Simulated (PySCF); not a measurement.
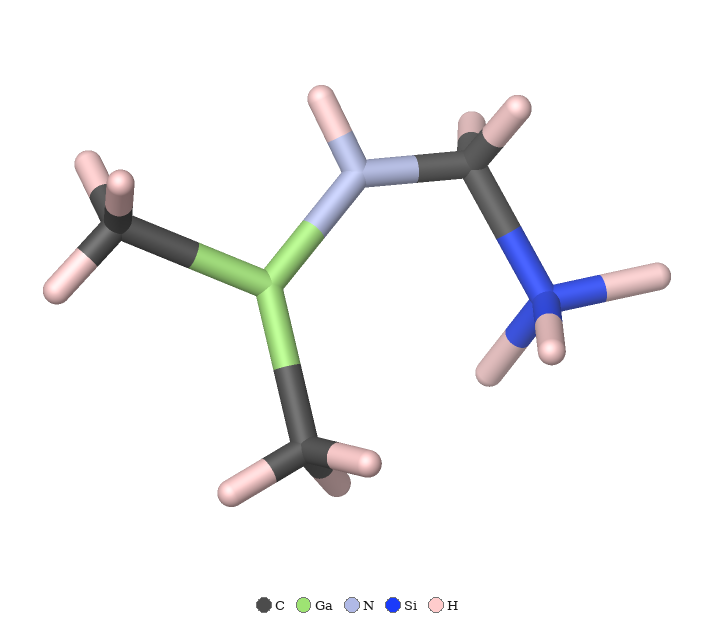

The geometry was computed by an optimisation with GFN2-xTB. No frequency run is at hand to confirm it as a minimum. Level of theory: PBE0/def2-SVPD, gas phase (PySCF 2.14.0). Excitations: vertical, linear response.

**Give the brightest of the 8 lowest singlets at this level.**

5.63 eV.

**Estimate the dipole moment.**

0.53 D.

**Give the mean static polarisability at this level.**

103.7 bohr³.

**Estimate the HOMO–LUMO gap.**

6.49 eV.

The geometry is semi-empirical. Around Ga, Si such bond lengths and angles can be off by a tenth of an ångström or more and by several degrees, and values that hang on the shape move with them.

Timing: the TDDFT PBE0/def2-SVPD run behind this (18 atoms in its input) needed 59 s on one thread of Arm Neoverse V1, with a peak memory of 1 GiB. The host was shared with other jobs, which can slow a run.
